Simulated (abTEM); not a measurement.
# Diffracted beams against thickness: Ca₃TlN along [001]

Ca₃TlN, cubic, space group Pm3̄m (No. 221); a = 4.954 Å. A parallel beam of 200 keV electrons enters along [001]; the intensities behind ever thicker crystals come from a multislice simulation (abTEM), averaged over 3 snapshots of vibrating atoms. Each diffracted beam stands for itself alone; its equivalents by symmetry are as strong.

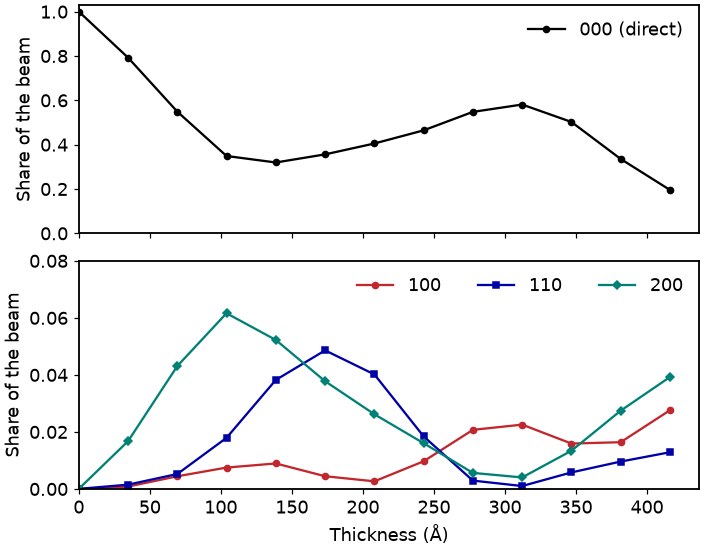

The direct beam falls to 32 % near 139 Å and is back at 58 % near 312 Å. This swing comes from repeated scattering: what leaves the direct beam returns to it further down. The strongest diffracted beam, 200, reaches 6.2 % at 104 Å. The potential includes the change by bonding. With free atoms instead, the largest difference among the thicknesses shown is on 000 at 312 Å: 65.4 instead of 58.1 %. The points lie 35 Å apart, so quicker swings would not show. The run says nothing on whether this crystal structure is the stable one.

Cost of the run (abTEM, diffraction pattern, Ca3TlN): 63 s of wall time on 1 thread of Arm Neoverse V1, shared host.
